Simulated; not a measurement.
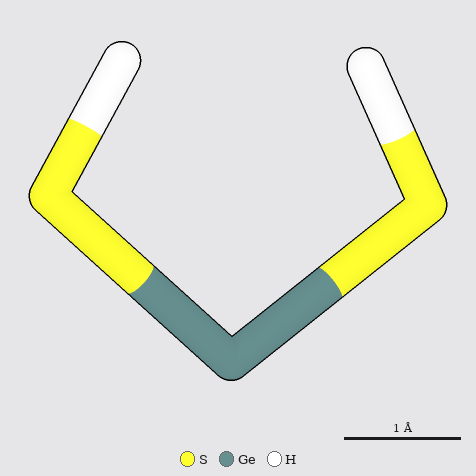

Starting geometry of the run.

Input:

```yaml
crystal:
  periodic: [false, false, false]
  atoms:
    - {symbol: S, position_ang: [-1.585534, -0.528308, -0.565792]}
    - {symbol: Ge, position_ang: [-0.667819, 1.426520, 0.044230]}
    - {symbol: S, position_ang: [1.438941, 0.852872, 0.562091]}
    - {symbol: H, position_ang: [-0.541100, -1.356834, -0.403291]}
    - {symbol: H, position_ang: [1.405312, -0.467950, 0.321261]}
basis:
  gaussian: {orbitals: def2-SVP}
hamiltonian: {xc: {name: revPBE}, dispersion: d4}
md: {timestep: 0.5 fs, n_steps: 30, ensemble: nvt_nose_hoover, temperature: 1000, initial_velocities: maxwell_boltzmann, seed: 859}
```

Command:

```sh
dft run in.yaml --threads 4 --pin off --events-out ev --progress --plain --max-ram 10444MiB
```

What the program printed (its end):

```
mean field -78200.60931276 eV, -2873.8193859672 hartree, gradient 2.7e-5 eV, S^2 0.000000; 1 other end points of the search recorded, 0 dependent functions left out
the calculation of the forces begins
reference -78200.60934584 eV, -2873.8193871828 hartree; 33, 33 occupied and 45, 45 virtual orbitals, 877 factors
md step    30: t =    15.00 fs  T =   450.5 K  F+E_penalty+E_count = -78200.98250203 eV  E_kin = 0.174687 eV  conserved = -78200.80865174 eV  (27 SCF iters, 3 dispersion substeps)
Total energy: -78200.98253511 eV, -2873.8331016354 hartree
Atom 0 at    -1.493666    -0.528114    -0.558578 Å, force    -1.340124    -0.475510    -0.475485 eV/Å
Atom 1 at    -0.705446     1.463571     0.046375 Å, force     0.870437    -0.320328     0.127946 eV/Å
Atom 2 at     1.435394     0.779528     0.536385 Å, force     0.381991     0.473861     0.343663 eV/Å
Atom 3 at    -0.791915    -1.585595    -0.076615 Å, force     0.517233     0.173891     0.148505 eV/Å
Atom 4 at     1.558195    -0.582282     0.428165 Å, force    -0.429538     0.148087    -0.144630 eV/Å
Dipole moment:    -0.013593    -0.154492     0.068369 e Å
```

The calculation finished and met its thresholds.

The run behind this (5 atoms in its input) took 16 s (wall time) on 4 threads of Intel Xeon Platinum 8259CL. The host was shared with other jobs. The program was a development build.
